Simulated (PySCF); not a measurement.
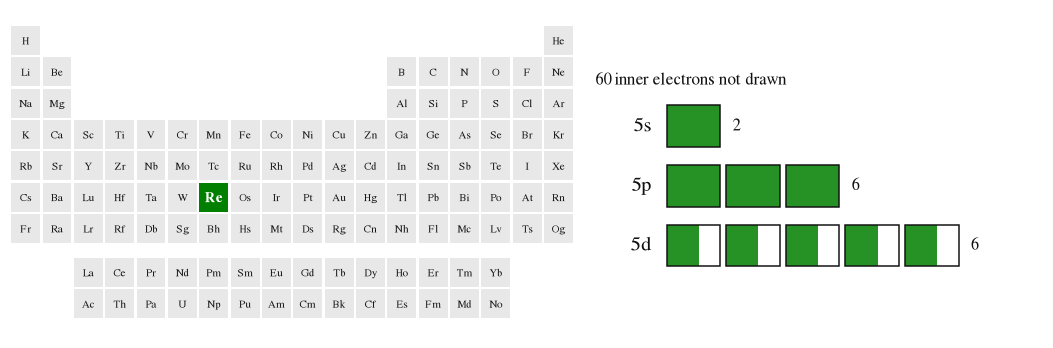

**Figure 1.** Left, the place of rhenium in the periodic table; right, the outer shells of the nominal configuration: a box for each of the 2l + 1 orbitals, shaded by the share of the shell that is filled, with the electron count at the right.

Atomic calculation for Re⁺

Re⁺, configuration 1s2 2s2 2p6 3s2 3p6 3d10 4s2 4p6 4d10 4f14 5s2 5p6 5d6, multiplicity 5. Computed at this level: unrestricted BLYP, x2c-TZVPPall plus 1 even-tempered diffuse shell per l, spin-free X2C-1e, Gaussian nucleus (PySCF).

**Input**
```python
from pyscf import gto, scf, dft, mp, cc
import basis_set_exchange as bse
mol = gto.M(atom="Re 0 0 0", charge=1, spin=4, symmetry="D2h",
            basis=gto.basis.parse(bse.get_basis("x2c-TZVPPall", elements=["Re"], fmt="nwchem", augment_diffuse=1)),
            nucmod="G")
mf = dft.UKS(mol, xc="BLYP").sfx2c1e()
mf.irrep_nelec = {'Ag': (11, 9), 'B1g': (3, 3), 'B2g': (3, 2), 'B3g': (3, 2), 'Au': (1, 1), 'B1u': (6, 6), 'B2u': (6, 6), 'B3u': (6, 6)}
mf.kernel()
```

The script is an equivalent of what the driver set up; the driver started from orbitals of its own, so the log can be shorter than this script's would be, and it computed the properties (radii, ⟨L²⟩, response) afterwards. It held the occupations shell by shell, which the script's counts by irreducible representation don't always enforce.

Hardware: 1 CPU thread, shared host.

**Log (extracts)**
```
damping factor = 0
level_shift factor = 0
DIIS = <class 'pyscf.scf.diis.CDIIS'>
diis_start_cycle = 1
diis_space = 10
diis_damp = 0
SCF conv_tol = 1e-09
SCF conv_tol_grad = None
number electrons alpha = 39  beta = 35
XC functionals = BLYP
    A. D. Becke.,  Phys. Rev. A 38, 3098 (1988)
    C. Lee, W. Yang, and R. G. Parr.,  Phys. Rev. B 37, 785 (1988)
    B. Miehlich, A. Savin, H. Stoll, and H. Preuss.,  Chem. Phys. Lett. 157, 200 (1989)
cycle= 1 E= -16694.1008816597  delta_E= -0.00318  |g|= 0.424  |ddm|= 1.03
cycle= 2 E= -16694.0833169189  delta_E= 0.0176  |g|= 0.657  |ddm|= 1.31
cycle= 3 E= -16694.1489620036  delta_E= -0.0656  |g|= 0.0531  |ddm|= 0.655
cycle= 4 E= -16694.1497847173  delta_E= -0.000823  |g|= 0.0149  |ddm|= 0.0347
cycle= 5 E= -16694.1498346685  delta_E= -5e-05  |g|= 0.00884  |ddm|= 0.0656
cycle= 6 E= -16694.1498642206  delta_E= -2.96e-05  |g|= 0.00341  |ddm|= 0.0438
cycle= 7 E= -16694.1498701874  delta_E= -5.97e-06  |g|= 0.000242  |ddm|= 0.015
cycle= 8 E= -16694.1498702111  delta_E= -2.37e-08  |g|= 1.9e-05  |ddm|= 0.000648
cycle= 9 E= -16694.1498702067  delta_E= 4.36e-09  |g|= 7.33e-05  |ddm|= 0.000654
cycle= 10 E= -16694.1498702113  delta_E= -4.55e-09  |g|= 8.53e-07  |ddm|= 0.000577
cycle= 11 E= -16694.1498702113  delta_E= 2.18e-11  |g|= 2.93e-08  |ddm|= 2.15e-06
converged SCF energy = -16694.1498702113  <S^2> = 6.002067  2S+1 = 5.0008267
```

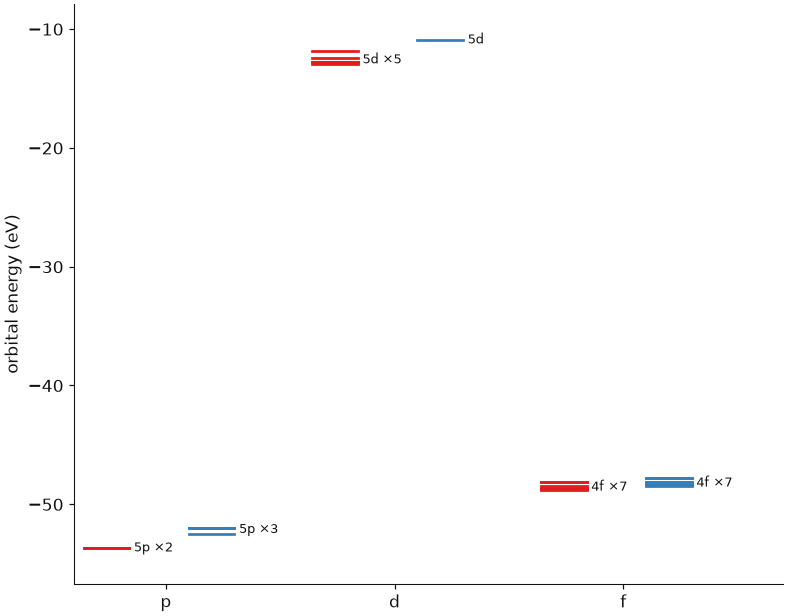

**Figure 2.** Orbital energies of the mean field, from the top down to −53.7 eV, by angular momentum, α spin at the left of each column and β at the right; ×n counts the orbitals under one label. Empty levels that the record names by l alone aren't drawn. The highest filled orbital is 5d β at −10.9 eV, the lowest empty one s α at −12.4 eV.

**Key numbers**

- outcome: converged
- total energy: −16694.1499 hartree
- ⟨S²⟩: 6.002
- ⟨L²⟩: 8.16
- SCF iterations: 11
- CPU time: 6.4 s (integrals apart)

**Remarks**

The driver held the occupations shell by shell, and empty s levels lie below the filled 5d. The script shown fixes the counts by irreducible representation only, so by itself it can fall to another configuration. This is not the ground configuration of the species. ⟨L²⟩ departs from that of the intended term, so the determinant mixes terms. To bear in mind: populations left the configuration by 0.36 electrons.
